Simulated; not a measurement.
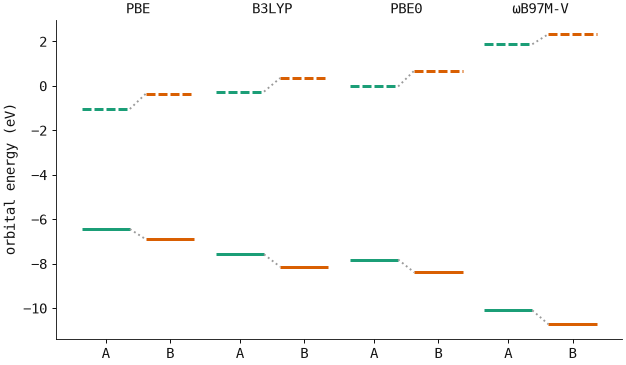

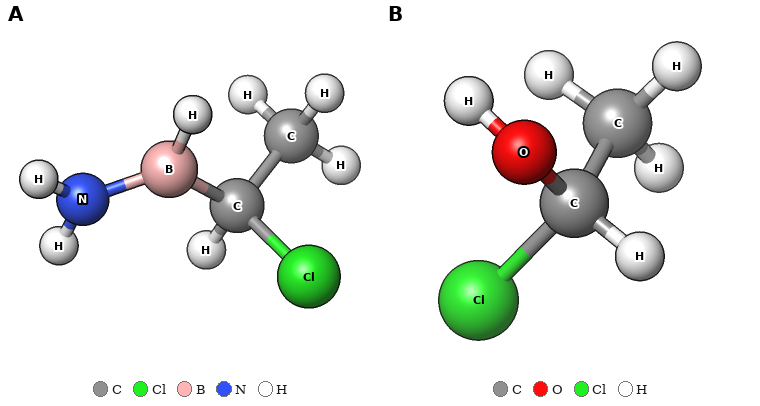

One change: A, C₂H₇BClN (SMILES C[C@@H](Cl)BN), becomes B, C₂H₅ClO (SMILES C[C@@H](O)Cl). BNH₃ (bound through B) on C is replaced by OH. HOMO (solid) and LUMO (dashed) computed in def2-TZVPP at PBE0-D4/def2-TZVP geometries, both minima by their frequencies, gas phase. Empty levels above zero depend strongly on the basis.

### What does the change do to HOMO and LUMO?

PBE: the HOMO falls by 0.46 eV, the LUMO rises by 0.69 eV, and the separation goes from 5.40 to 6.56 eV. B3LYP: the HOMO falls by 0.56 eV, the LUMO rises by 0.61 eV, and the separation goes from 7.32 to 8.49 eV. PBE0: the HOMO falls by 0.58 eV, the LUMO rises by 0.71 eV, and the separation goes from 7.79 to 9.08 eV. ωB97M-V: the HOMO falls by 0.62 eV, the LUMO rises by 0.45 eV, and the separation goes from 11.97 to 13.05 eV.

### Do the functionals agree on the effect?

They agree on the direction for both levels; the HOMO shift lies between −0.62 and −0.46 eV and the LUMO shift between 0.45 and 0.71 eV, while the separations themselves differ by up to 6.6 eV between functionals.

Note: one conformer of each flexible molecule.
